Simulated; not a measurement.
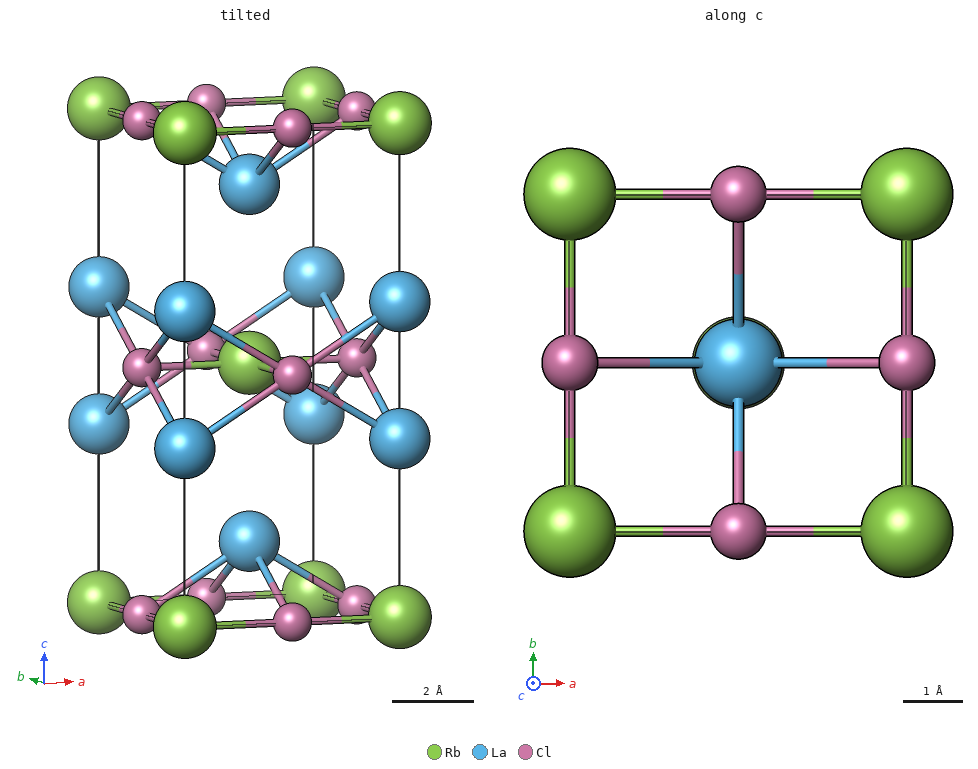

We look at a ball-and-stick model of the crystal slightly off an axis and along the c axis. The box is the conventional unit cell; atoms on or close to its faces, edges and corners are drawn wherever they repeat. Cell: a = 5.73 Å, b = 5.73 Å, c = 12.30 Å, α = 90.00°, β = 90.00°, γ = 90.00°.

Origin of the cell: a random cell made by a generator, so it need not be a real form of the compound. Earlier steps of the study may have refined or changed the cell and positions. An electronic-structure calculation with the program was run on it.

Q: Characterise what is shown.

A: The material is RbLa₂Cl₂. The symmetry is that of I4/mmm (No. 139), on a body-centred tetragonal lattice. Counting shared atoms by their share gives 2 Rb, 4 La, 4 Cl, or 10 atoms. Rb is coordinated by four Cl in a square planar arrangement at about 2.9 Å. Around each La lie four Cl at about 3.3 Å. Every Cl atom has four La and two Rb (about 3.3 Å to La, 2.9 Å to Rb) as neighbours. The bonds build RbLa2Cl2 layers parallel to (001).

The numbers come from DFT PBE, scalar-relativistic, plane waves, PAW, using plane waves up to 420 eV, k-points about 0.16 Å⁻¹ apart, Gaussian smearing of 0.1 eV, no spin polarisation.

Q: Does it come out as a metal, or with a gap?

A: A metal: bands cross the Fermi level.

Q: State the Bader charges by element.

A: Rb +0.71 e; La +0.55 e; Cl -0.90 e.

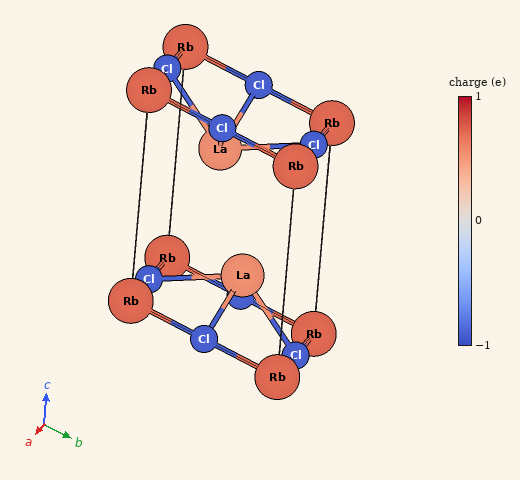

The atoms coloured by those charges. The run's cell of 5 atoms is drawn in a reduced setting, so axes and origin can differ from the first picture.

Q: Has the structure come to rest?

A: Yes. All forces vanish to within 0.01 eV/Å. The pressure is 0.0 GPa, close to zero.

Timing: the PBE single point behind this (5 atoms in its input) needed 2.2 min on one thread of Arm Neoverse V2, with a peak memory of 1 GiB. The command was `dft run input.yaml --threads 1 --pin off --max-ram 2560MiB --backend cpu --events-out ev --progress --plain --runs-dir out`. The host was shared with other jobs. The program was a development build.
